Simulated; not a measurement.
# Calculations on BNH$_{5}$F

### Relaxation

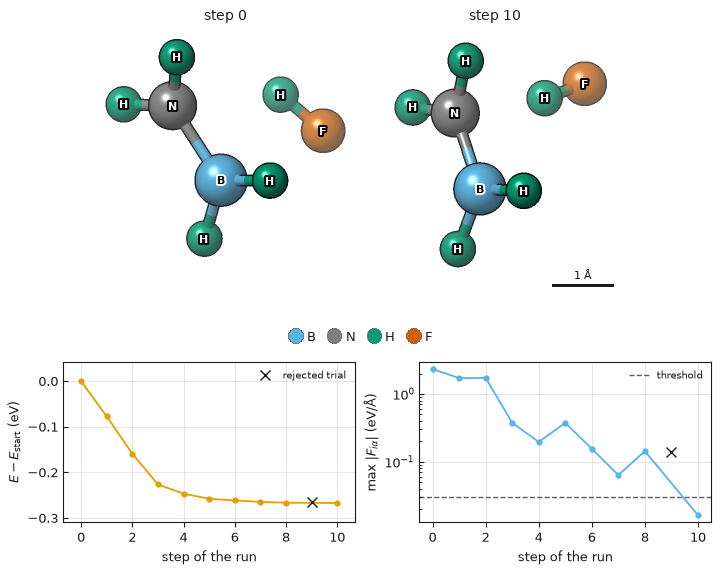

First and last geometry of a relaxation of BNH5F, with the history of the run. Style: ball-and-stick. Shown at a tilt.

The run was meant to prepare an end point of a later path (reaction) calculation, from a guessed geometry; whether the relaxed structure still is that end point isn't judged here.

Level of theory: RKS PBE0/def2-TZVP.

The input:
```yaml
crystal:
  periodic: [false, false, false]
  atoms:
    - { symbol: B, position_ang: [0.023961, -0.169886, 0.259387] }
    - { symbol: "N", position_ang: [0.035605, -0.270577, 1.72989] }
    - { symbol: H, position_ang: [-0.781607, -0.533418, 2.254192] }
    - { symbol: H, position_ang: [0.891316, -0.308824, 2.258547] }
    - { symbol: H, position_ang: [1.068034, -0.052299, -0.302364] }
    - { symbol: H, position_ang: [-1.017086, -0.314172, -0.302644] }
    - { symbol: F, position_ang: [-0.30962, 2.330092, 0.440816] }
    - { symbol: H, position_ang: [-0.256103, 1.917485, 1.265875] }
basis:
  gaussian: { orbitals: def2-TZVP }
hamiltonian:
  xc: pbe0
relax:
  f_tol: 0.03
  max_steps: 50
```

Launched with:
```bash
dft run input.yaml --threads 4 --pin off --max-ram 5120MiB --backend cpu --events-out ev --progress --plain --runs-dir out
```

Q: Read the history and describe the run.

A: It converged. The largest move after the best rigid fit is that of F7, 0.88 Å. Largest moves by element: F 0.88 Å, H 0.42 Å, B 0.30 Å, N 0.27 Å. Some distances before and after: B1–N2 1.474 → 1.399 Å, F7–H8 0.924 → 0.936 Å. After 9 accepted moves (10 points after the start) the energy has fallen by 0.267 eV. The largest force component goes from 2.3 to 0.016 eV/Å. The line search rejected the trial step at point 9 of the run, counted from 0. The run took 11 s on 4 threads of Arm Neoverse V1, with other jobs on the host, peak memory 0.17 GiB.

Limits of the set-up: the start holds two separate molecules, 2.3 Å apart at their closest, whose relative position is a soft coordinate and is computed without a dispersion correction.

### Relaxation

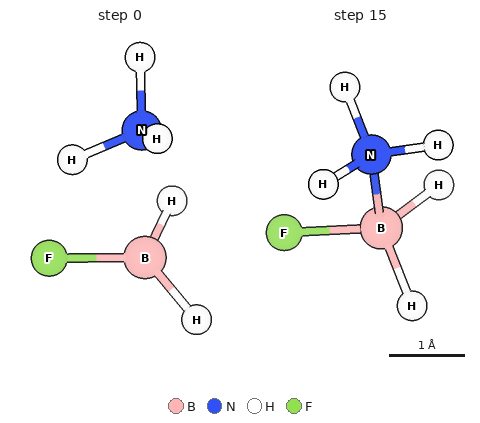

The structure of BNH₅F before (left) and after (right) a relaxation, at one scale.

Style: ball-and-stick. Shown from a free direction.

The run was meant to prepare an end point of a later path (reaction) calculation, from a guessed geometry; whether the relaxed structure still is that end point isn't judged here.

Method: RKS PBE0/def2-TZVP. Set-up: no spin polarisation; force threshold 0.03 eV/Å; at most 50 steps.

Q: What changed between the two?

A: An H atom moves most after the best rigid fit: 1.05 Å. Largest moves by element: H 1.05 Å, B 0.61 Å, N 0.50 Å, F 0.48 Å. Some distances before and after: B–N 2.738 → 1.656 Å, B–F 1.327 → 1.396 Å, B–H 1.196 → 1.217 Å, H–N 1.033 → 1.016 Å. New bonds form, among them: B–N (2.74 → 1.66 Å). Bond angles that change, for instance: H–B–H 124.2° → 114.8°, H–B–F 117.7° → 114.2°. After 13 accepted moves (15 points after the start) the energy has fallen by 20.5 kcal/mol. The largest force component goes from 0.84 to 0.016 eV/Å. The line search rejected the trial steps at points 5, 10 of the run, counted from 0. The forces were under the threshold at step 13 (counted from 0), but the run went on from there.

### Path

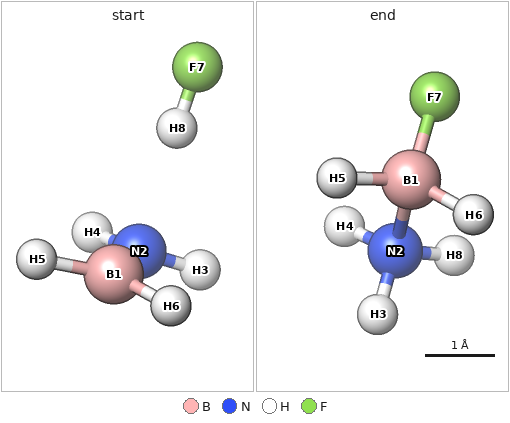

The two relaxed end points of a path for BNH₅F. Style: ball-and-stick. Shown from a free direction.

All numbers below come from RKS PBE0/def2-TZVP.

Run with 9 movable images; climbing image; force threshold 0.05 eV/Å; iteration limit 60.

Start:
```xyz
8

B     0.0611   -0.4599    0.1833
N     0.0112   -0.0903    1.5318
H    -0.8261   -0.1849    2.0858
H     0.8435    0.0355    2.0870
H     1.1185   -0.4586   -0.3714
H    -0.9596   -0.7315   -0.3736
F    -0.3584    2.7078    1.2252
H    -0.2356    1.7803    1.2357
```

End:
```xyz
8

B     0.0439    0.3624    0.1100
N    -0.1361    0.2373    1.7512
H    -0.3629   -0.7150    2.0195
H     0.7231    0.5126    2.2187
H     0.9609   -0.3924   -0.1554
H    -1.0380    0.0279   -0.3351
F     0.3439    1.7134   -0.0737
H    -0.8804    0.8521    2.0685
```

What barrier does the band find between them, and by what path?

Answer. The highest point, image 4, lies 13.4 kcal/mol above the start and 32.0 kcal/mol above the end; the end is at −18.6 kcal/mol relative to the start. Breaking: F7–H8 (0.94 → 1.08 at the top → 2.61 Å). Forming: B1–F7 (3.36 → 1.80 at the top → 1.40 Å), N2–H8 (1.91 → 1.39 at the top → 1.02 Å). The band converged in 11 iterations, with a climbing image at the top. At the top, the vibrational analysis gives one imaginary mode (724i cm⁻¹), as a transition state must have.

Energies of the converged images:

| image | path (Å) | E (kcal/mol) |
| --- | --- | --- |
| 0 | 0.00 | 0.0 |
| 1 | 0.44 | 0.4 |
| 2 | 0.89 | 1.7 |
| 3 | 1.33 | 6.1 |
| 4 | 1.78 | 13.4 |
| 5 | 2.15 | -0.6 |
| 6 | 2.53 | -14.4 |
| 7 | 2.91 | -17.1 |
| 8 | 3.29 | -17.7 |
| 9 | 3.67 | -18.3 |
| 10 | 4.05 | -18.6 |

The geometry at the top of the path:

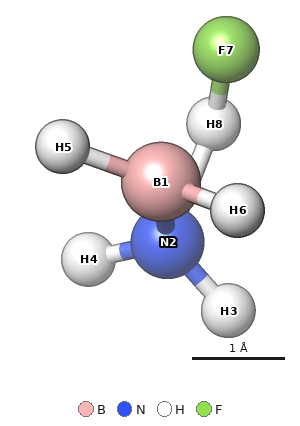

The run took 87 s on 4 threads of Arm Neoverse V1 (shared host), peak memory 0.18 GiB.
